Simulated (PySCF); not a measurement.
# WO₂: relaxation and vibrations of the singlet

Where does singlet WO₂ go from a end-on start, is the end point a minimum, and what are its modes, charges and moments?

Method: PBE0, basis W def2-TZVP with ECP60, O def2-TZVP, scalar-relativistic core potentials, no spin–orbit coupling, density fitting; program: PySCF 2.14.0.

## 1. The system as given

3 atoms, charge 0, spin multiplicity 1.

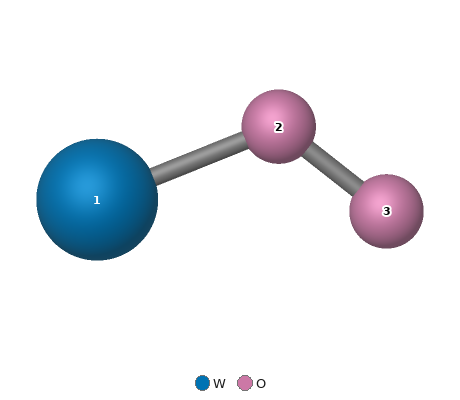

The starting geometry (tungsten blue, oxygen pink); atoms are numbered from 1 in the order of the file.

```xyz
3
charge 0 multiplicity 1
W     0.0000    0.0000    0.0000
O     0.0000    0.0000    2.0600
O     1.2528    0.0000    2.7800
```

## 2. The SCF at the typed geometry

One driver script runs all steps and calls PySCF; scf.py shows how it sets up the SCF of each step. The optimiser is the driver's own. After this first run the driver tries any further starts and a stability analysis.

Contents of scf.py:

```python
from pyscf import gto, scf, dft
mol = gto.M(atom='''
W      0.000000     0.000000     0.000000
O      0.000000     0.000000     2.060000
O      1.252800     0.000000     2.780000''',
    basis={'W': 'def2-TZVP', 'O': 'def2-TZVP'},
    ecp={'W': 'def2-TZVP'},
    charge=0, spin=0)
mf = dft.RKS(mol, xc='PBE0')
mf.grids.atom_grid = (50, 194)
aux = {'W': 'def2-universal-JKFIT', 'O': 'def2-universal-JKFIT'}
mf = mf.density_fit(auxbasis=aux)
mf.conv_tol = 1e-08
mf.diis_space = 10
mf.max_cycle = 60
mf.init_guess = 'minao'
mf.verbose = 4
mf.kernel()
```

On the command line:

```bash
$ OMP_NUM_THREADS=2 python axn.py task.json out
```

What it wrote:

```text
init E= -198.767473327101
  HOMO = -0.290229665057231  LUMO = -0.284952054233929  gap/eV = 0.14361
cycle= 1 E= -216.333304649249  delta_E= -17.6  |g|= 1.55  |ddm|= 6.84
  HOMO = -0.204006312957496  LUMO = -0.187584199442204  gap/eV = 0.44687
cycle= 2 E= -193.154111670059  delta_E= 23.2  |g|= 6.75  |ddm|= 5.39
  HOMO = -0.22990260395821  LUMO = -0.211663226760019  gap/eV = 0.49632
cycle= 3 E= -212.995167144433  delta_E= -19.8  |g|= 3.17  |ddm|= 4.26
  HOMO = -0.195831167028398  LUMO = -0.148150611907479  gap/eV = 1.29745
cycle= 4 E= -216.653550915163  delta_E= -3.66  |g|= 1.33  |ddm|=  2.5
  HOMO = -0.222272355817257  LUMO = -0.183531919657911  gap/eV = 1.05418
cycle= 5 E= -217.015611233223  delta_E= -0.362  |g|= 0.36  |ddm|= 0.732
  HOMO = -0.242607998608781  LUMO = -0.211253456560141  gap/eV = 0.85320
cycle= 6 E= -217.012715366873  delta_E= 0.0029  |g|= 0.431  |ddm|= 0.653
  HOMO = -0.238738075769256  LUMO = -0.192070575677573  gap/eV = 1.26989
cycle= 7 E= -217.043499322662  delta_E= -0.0308  |g|= 0.25  |ddm|= 0.168
  HOMO = -0.246744698211607  LUMO = -0.192057503745209  gap/eV = 1.48811
cycle= 8 E= -217.056682574392  delta_E= -0.0132  |g|= 0.104  |ddm|= 0.105
  HOMO = -0.24321739159655  LUMO = -0.181969881071661  gap/eV = 1.66663
cycle= 9 E= -217.059842934037  delta_E= -0.00316  |g|= 0.00815  |ddm|= 0.112
  HOMO = -0.243700294748868  LUMO = -0.182066375088397  gap/eV = 1.67714
cycle= 10 E= -217.060062321191  delta_E= -0.000219  |g|= 0.00603  |ddm|= 0.0448
  HOMO = -0.243755028924895  LUMO = -0.181944688848939  gap/eV = 1.68195
cycle= 11 E= -217.060243716068  delta_E= -0.000181  |g|= 0.00588  |ddm|= 0.0369
  HOMO = -0.243835176535937  LUMO = -0.182038368782583  gap/eV = 1.68158
cycle= 12 E= -217.060063399921  delta_E= 0.00018  |g|= 0.00539  |ddm|= 0.0386
  HOMO = -0.245530530375711  LUMO = -0.182313175039669  gap/eV = 1.72023
cycle= 13 E= -217.059520299207  delta_E= 0.000543  |g|= 0.0133  |ddm|= 0.208
  HOMO = -0.245288490824745  LUMO = -0.182558661165408  gap/eV = 1.70697
cycle= 14 E= -217.059568620524  delta_E= -4.83e-05  |g|= 0.00643  |ddm|= 0.0266
  HOMO = -0.24492736983383  LUMO = -0.182914908536152  gap/eV = 1.68745
cycle= 15 E= -217.059606288627  delta_E= -3.77e-05  |g|= 0.00166  |ddm|= 0.0283
  HOMO = -0.24451758072133  LUMO = -0.18327898275191  gap/eV = 1.66639
cycle= 16 E= -217.059610736936  delta_E= -4.45e-06  |g|= 0.005  |ddm|= 0.0227
  HOMO = -0.244696782606222  LUMO = -0.183162539611623  gap/eV = 1.67443
cycle= 17 E= -217.059620212675  delta_E= -9.48e-06  |g|= 0.00128  |ddm|= 0.0307
  HOMO = -0.24491900661664  LUMO = -0.183215515442737  gap/eV = 1.67904
cycle= 18 E= -217.0596220829  delta_E= -1.87e-06  |g|= 0.00287  |ddm|= 0.0155
  HOMO = -0.244699397881165  LUMO = -0.183338164583421  gap/eV = 1.66972
cycle= 19 E= -217.059624959258  delta_E= -2.88e-06  |g|= 0.000134  |ddm|= 0.00604
  HOMO = -0.244733976310994  LUMO = -0.183331460428077  gap/eV = 1.67085
cycle= 20 E= -217.059624999565  delta_E= -4.03e-08  |g|= 0.000357  |ddm|= 0.00167
  HOMO = -0.244704579412958  LUMO = -0.183350400516616  gap/eV = 1.66953
cycle= 21 E= -217.059625086856  delta_E= -8.73e-08  |g|= 0.000124  |ddm|= 0.00194
  HOMO = -0.244705738969344  LUMO = -0.183347725246432  gap/eV = 1.66964
cycle= 22 E= -217.059625108007  delta_E= -2.12e-08  |g|= 5.78e-05  |ddm|= 0.00109
  HOMO = -0.244716109234834  LUMO = -0.183348703230514  gap/eV = 1.66989
cycle= 23 E= -217.059625120965  delta_E= -1.3e-08  |g|= 4.93e-05  |ddm|= 0.000865
  HOMO = -0.24472049810144  LUMO = -0.183346306387628  gap/eV = 1.67008
cycle= 24 E= -217.059625124394  delta_E= -3.43e-09  |g|= 1.46e-05  |ddm|= 0.000457
  HOMO = -0.244721458562411  LUMO = -0.18334380048683  gap/eV = 1.67017
Extra cycle  E= -217.05962512286  delta_E= 1.53e-09  |g|= 8.69e-05  |ddm|= 8.63e-05
converged SCF energy = -217.05962512286
```

This step, with its further starts and checks, needed 61 s of wall time on 2 threads of Arm Neoverse V1, shared host.

Energies from each starting density:

```tsv
start	energy (Eh)
the minimal-basis guess	-217.059625
a thermally smeared density	not converged
a smeared PBE density	not converged
```

Where DIIS stalls, the driver goes on with a level shift of 0.3 Eh and then with a second-order solver.

The first run landed in a state that is too high. Following the other starts and the instabilities gains 61.0 kJ/mol (-217.08287 Eh), and the work goes on from there.

## 3. Relaxation: end-on start, singlet

The program finds Cs symmetry in the start, which this walk keeps. The walk stops when the largest gradient is under 0.0003 Eh/bohr and the energy has settled too.

Changes to scf.py since step 2:

```diff
@@ -3,3 +3,3 @@
-W      0.000000     0.000000     0.000000
-O      0.000000     0.000000     2.060000
-O      1.252800     0.000000     2.780000''',
+W     -0.092796     0.000000    -0.358503
+O     -0.092796     0.000000     1.701497
+O      1.160004     0.000000     2.421497''',
@@ -16 +15,0 @@
-mf.init_guess = 'minao'
```

Steps of the walk:

```tsv
step	energy (Eh)	change (kJ/mol)	largest symmetric gradient (Eh/bohr)
0	-217.082866	0.00	0.11427
1	-217.130838	-125.95	0.07240
2	-217.133231	-132.23	0.16727
3	-217.154142	-187.14	0.03176
4	-217.162844	-209.98	0.03013
5	-217.167479	-222.15	0.02444
6	-217.169188	-226.64	0.01083
7	-217.169392	-227.17	0.00367
8	-217.169412	-227.23	0.00013
9	-217.169412	-227.23	0.00004
```

The walk took 18 s.

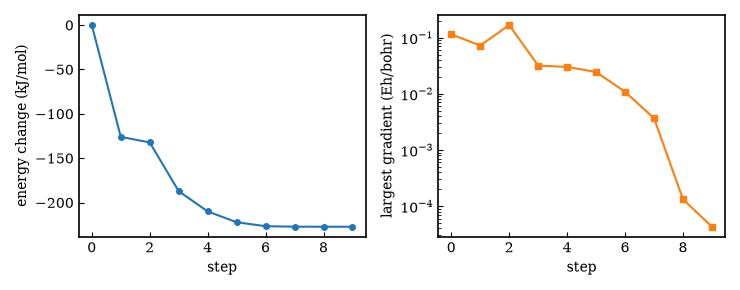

Energy and largest gradient along the walk.

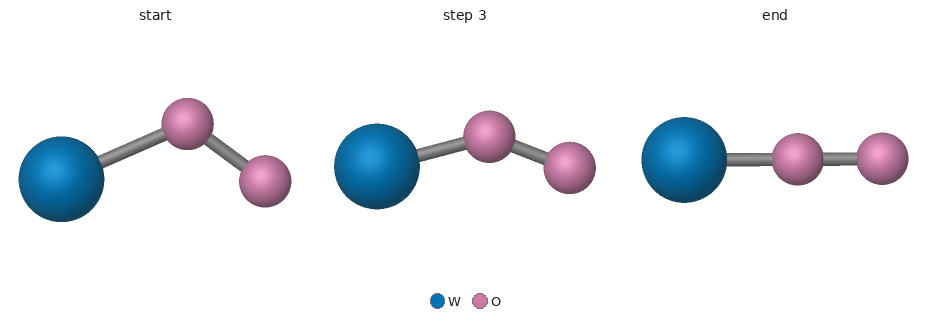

Start and end of the relaxation, with a step between.

After 9 steps and 227.2 kJ/mol it ends at C∞v: O–O 1.265 Å, W–O 1.698 Å; O–O–W 180.0°.

## 4. Hessian and properties

On the finer grid the gradient is checked again; gradients at displacements of ±0.02 bohr then give force constants and infrared intensities.

Changes to scf.py since step 3:

```diff
@@ -3,3 +3,3 @@
-W     -0.092796     0.000000    -0.358503
-O     -0.092796     0.000000     1.701497
-O      1.160004     0.000000     2.421497''',
+W     -0.136716    -0.000000    -0.317005
+O      0.535633     0.000000     1.241978
+O      1.036680     0.000000     2.403760''',
@@ -10 +10 @@
-mf.grids.atom_grid = (50, 194)
+mf.grids.atom_grid = (75, 302)
@@ -13 +13 @@
-mf.conv_tol = 1e-08
+mf.conv_tol = 1e-10
```

The driver hands on the density of the step before, so the log starts near convergence.

Log of the central SCF (cycles and frontier levels):

```text
init E= -217.169387280273
  HOMO = -0.224688782066514  LUMO = -0.121655984309111  gap/eV = 2.80367
cycle= 1 E= -217.169387280254  delta_E= 1.95e-11  |g|= 1.1e-05  |ddm|= 1.36e-05
  HOMO = -0.224686266588192  LUMO = -0.121653551728566  gap/eV = 2.80366
cycle= 2 E= -217.169387279767  delta_E= 4.87e-10  |g|= 4.71e-05  |ddm|= 3.77e-05
  HOMO = -0.224688330664155  LUMO = -0.121655546201589  gap/eV = 2.80366
cycle= 3 E= -217.16938728028  delta_E= -5.13e-10  |g|= 4.01e-06  |ddm|= 3.09e-05
  HOMO = -0.224688287512957  LUMO = -0.121655505606956  gap/eV = 2.80366
cycle= 4 E= -217.169387280283  delta_E= -3.75e-12  |g|= 5.75e-07  |ddm|= 3.78e-06
  HOMO = -0.224688290076281  LUMO = -0.121655507744448  gap/eV = 2.80366
Extra cycle  E= -217.169387280283  delta_E= 6.25e-13  |g|= 1.19e-06  |ddm|= 1.34e-06
converged SCF energy = -217.169387280283
```

The whole step took 21 s.

Geometry: C∞v; O–O 1.265 Å, W–O 1.698 Å; O–O–W 180.0°.

Harmonic modes (main isotopes):

```
symmetry  ω (cm⁻¹)  IR (km/mol)  μ (u)
       π       308          5.8  16.17
      σ+       649         21.1  18.27
      σ+      1373          291  16.17
```

All wavenumbers are real: a minimum.

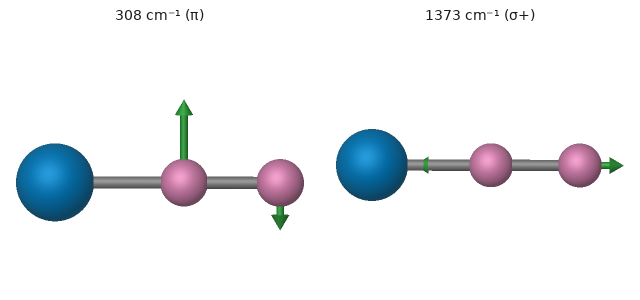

Displacements of 2 of the modes, as arrows (one member where a mode is degenerate).

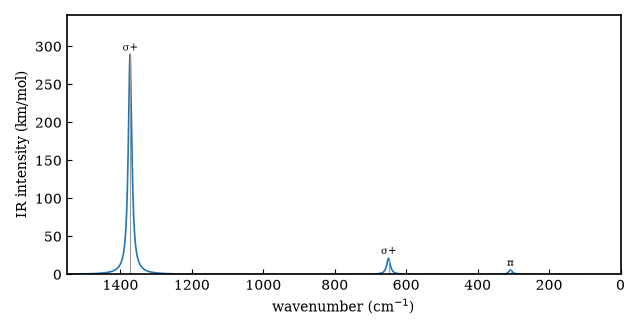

The harmonic infrared spectrum (widths in cm⁻¹). Lines are broadened to a width of 12 cm⁻¹ (Lorentzian).

Constants and moments:

```yaml
Dipole_moment: 4.39 D
Highest_occupied_level: -6.11 eV
Lowest_empty_level: -3.31 eV
Rotational_constants: 0.1048 cm⁻¹
Zero-point_energy: 15.8 kJ/mol
Principal_polarisabilities: 64.9, 64.9, 104.7 bohr³
Atomisation_energy_without_zero-point_energy: 583 kJ/mol
Principal_traceless_quadrupole_moments_about_the_centre_of_mass: -2.57, 1.29, 1.29 D Å
Entropy_at_298.15_K_and_1_bar: 260.5 J/(mol K)
Heat_capacity_Cp_at_298.15_K: 47.4 J/(mol K)
Enthalpy_at_298.15_K_above_0_K: 11.21 kJ/mol
Rotational_symmetry_number: 1
```

Charges (e) and bond orders:

| atom | Mulliken | Löwdin | polar tensor | Mayer order to W1 |
| --- | --- | --- | --- | --- |
| W1 | 0.34 | 0.22 | 0.27 | – |
| O2 | -0.04 | 0.00 | 0.34 | 1.71 |
| O3 | -0.30 | -0.22 | -0.61 | 0.66 |

Mulliken populations on W1 (outside its core potential): s 3.64, p 6.06, d 3.93, f 0.04.

## 5. The broken-symmetry singlet

A stability analysis found the closed shell of the lowest minimum unstable towards spin polarisation, so the unrestricted solution is followed.

The program finds C∞v symmetry in the start, which may break.

Changes to scf.py since step 4:

```diff
@@ -3,3 +3,3 @@
-W     -0.136716    -0.000000    -0.317005
-O      0.535633     0.000000     1.241978
-O      1.036680     0.000000     2.403760''',
+W     -0.136716     0.000000    -0.317005
+O      0.535633    -0.000000     1.241978
+O      1.036680    -0.000000     2.403760''',
@@ -9,2 +9,2 @@
-mf = dft.RKS(mol, xc='PBE0')
-mf.grids.atom_grid = (75, 302)
+mf = dft.UKS(mol, xc='PBE0')
+mf.grids.atom_grid = (50, 194)
@@ -13 +13 @@
-mf.conv_tol = 1e-10
+mf.conv_tol = 1e-08
```

Energy and gradient, step by step:

```tsv
step	energy (Eh)	change (kJ/mol)	largest gradient (Eh/bohr)
0	-217.194085	0.00	0.00104
1	-217.194087	-0.01	0.00014
```

The walk took 4.2 s.

Geometry (Å) and forces (eV/Å) at some steps:

```
step 0
W   -0.137   0.000  -0.317  -0.021   0.000  -0.050
O    0.536   0.000   1.242   0.001   0.000  -0.004
O    1.037   0.000   2.404   0.020   0.000   0.054
step 1
W   -0.137   0.000  -0.318   0.004   0.000   0.006
O    0.536   0.000   1.242   0.001   0.000   0.000
O    1.037   0.000   2.405  -0.006   0.000  -0.006
```

It settles in C∞v symmetry, 0.0 kJ/mol below the start, after 1 steps: O–O 1.267 Å, W–O 1.699 Å; O–O–W 180.0°.

## 6. Frequencies

The same treatment as at the point before.

Changes to scf.py since step 5:

```diff
@@ -3,3 +3,3 @@
-W     -0.136716     0.000000    -0.317005
-O      0.535633    -0.000000     1.241978
-O      1.036680    -0.000000     2.403760''',
+W     -0.136772     0.000000    -0.317116
+O      0.535973    -0.000001     1.242692
+O      1.037504    -0.000001     2.405527''',
@@ -10 +10 @@
-mf.grids.atom_grid = (50, 194)
+mf.grids.atom_grid = (75, 302)
@@ -13 +13 @@
-mf.conv_tol = 1e-08
+mf.conv_tol = 1e-10
```

SCF at the final geometry:

```text
init E= -217.194063209564
[... the frontier-level lines of each cycle are left out ...]
cycle= 1 E= -217.19406320428  delta_E= 5.28e-09  |g|= 0.000109  |ddm|= 8.61e-05
cycle= 2 E= -217.194063090561  delta_E= 1.14e-07  |g|= 0.000507  |ddm|= 0.000391
cycle= 3 E= -217.194063209859  delta_E= -1.19e-07  |g|= 2.43e-06  |ddm|= 0.00032
cycle= 4 E= -217.194063209868  delta_E= -8.41e-12  |g|= 1.38e-06  |ddm|= 2.91e-06
Extra cycle  E= -217.194063209882  delta_E= -1.47e-11  |g|= 1.92e-06  |ddm|= 5.75e-06
converged SCF energy = -217.194063209882  <S^2> = 1.0008367  2S+1 = 2.2368162
```

The whole step needed 38 s of wall time on 2 threads of Arm Neoverse V1, shared host.

Geometry: C∞v; O–O 1.266 Å, W–O 1.699 Å; O–O–W 180.0°.

Modes, for the most abundant isotopes:

```tsv
ω (cm⁻¹)	IR (km/mol)
307	2.8
307	2.8
648	20.9
1369	290
```

No imaginary mode, so this is a minimum.

The SCF density has lower symmetry than the nuclear frame, so the modes carry no labels; pairs that should be degenerate can split.

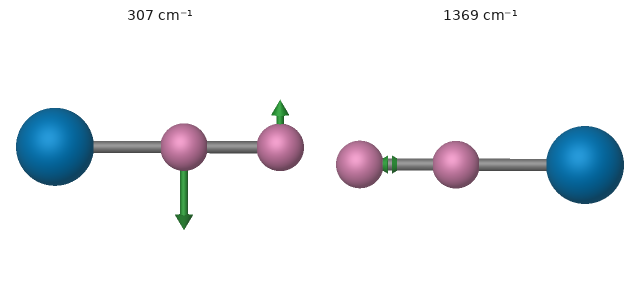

Displacements of 2 of the modes, as arrows (one member where a mode is degenerate).

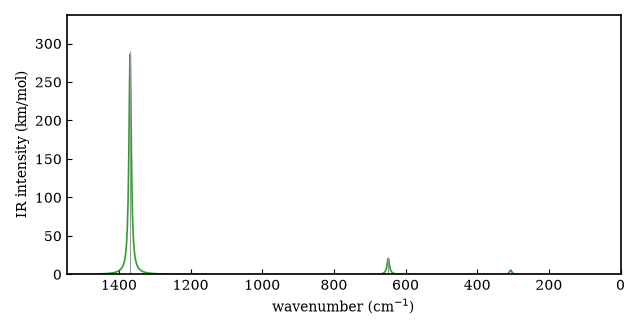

The harmonic infrared spectrum (widths in cm⁻¹). Lines are broadened to a width of 8 cm⁻¹ (Lorentzian).

Properties at this point:

| Quantity | Value |
| --- | --- |
| Dipole moment | 4.42 D |
| Highest occupied level | -6.49 eV |
| Lowest empty level | -2.84 eV |
| Rotational constants | 0.1047 cm⁻¹ |
| Zero-point energy | 15.7 kJ/mol |
| Principal polarisabilities | 64.5, 64.5, 105.1 bohr³ |
| Atomisation energy without zero-point energy | 648 kJ/mol |
| Principal traceless quadrupole moments about the centre of mass | -2.93, 1.47, 1.47 D Å |
| Entropy at 298.15 K and 1 bar | 260.5 J/(mol K) |
| Heat capacity Cp at 298.15 K | 47.4 J/(mol K) |
| Enthalpy at 298.15 K above 0 K | 11.22 kJ/mol |
| Rotational symmetry number | 1 |
| Spin squared ⟨S²⟩ | 1.001 |

Populations by atom (charges in e):

```json
{"atom": "W1", "Mulliken": "0.34", "Löwdin": "0.22", "polar tensor": "0.27", "spin (Mulliken)": "0.00", "Mayer order to W1": "–"}
{"atom": "O2", "Mulliken": "-0.04", "Löwdin": "0.00", "polar tensor": "0.34", "spin (Mulliken)": "0.00", "Mayer order to W1": "1.71"}
{"atom": "O3", "Mulliken": "-0.30", "Löwdin": "-0.23", "polar tensor": "-0.61", "spin (Mulliken)": "0.00", "Mayer order to W1": "0.66"}
```

Outer orbital energies (eV). α occupied: -23.57, -15.08, -14.53, -14.53, -7.64, -7.64, -6.74, -6.49; empty: -2.84, -2.69, -2.69, -2.62. β occupied: -23.57, -15.08, -14.53, -14.53, -7.64, -7.64, -6.74, -6.49; empty: -2.84, -2.69, -2.69, -2.62.

Mulliken populations on W1 (outside its core potential): s 3.64, p 6.06, d 3.91, f 0.04.

## 7. The points found, side by side

| spin | group | bonds | imaginary modes (cm⁻¹) | ΔE (kJ/mol) | with zero-point energy |
| --- | --- | --- | --- | --- | --- |
| broken-symmetry (Ms = 0) | C∞v (density of lower symmetry) | O–O 1.266 Å, W–O 1.699 Å | none | 0.0 | 0.0 |
| singlet | C∞v | O–O 1.265 Å, W–O 1.698 Å | none | 64.8 | 64.8 |

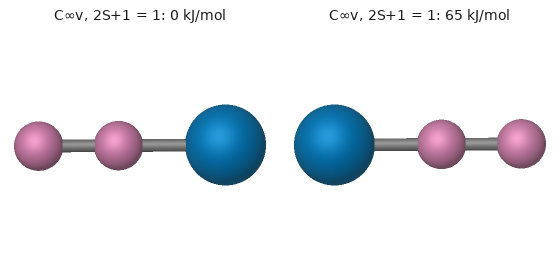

The points, lowest first (tungsten blue, oxygen pink).

## 8. Outcome

```
                                          quantity                                   value
                                           minimum           broken-symmetry (Ms = 0), C∞v
                                          geometry  O–O 1.266 Å, W–O 1.699 Å; O–O–W 180.0°
                                wavenumbers (cm⁻¹)                     307, 307, 648, 1369
                                     dipole moment                                  4.42 D
highest occupied, lowest empty level (either spin)                         -6.49, -2.84 eV
                         polar-tensor charge of W1                                 +0.27 e
                                 zero-point energy                             15.7 kJ/mol
                               entropy at 298.15 K                         260.5 J/(mol K)
         atomisation energy (no zero-point energy)                              648 kJ/mol
                                              ⟨S²⟩                                   1.001
```

**Reading.** From Cs at the start the molecule goes to a C∞v minimum. The determinant is spin-contaminated (⟨S²⟩ = 1.00 against 0.00), so it is no pure spin state. The strongest infrared band lies at 1369 cm⁻¹. The first SCF alone would have been 61 kJ/mol too high. Only this shape and spin were tried, so other structures or states may lie lower. The determinant is spin-contaminated (⟨S²⟩ = 1.00, pure value 0.00). The SCF density has lower symmetry than the nuclear frame. Spin–orbit coupling, left out here, can matter for elements this heavy.

The search up to here took 2.4 min.
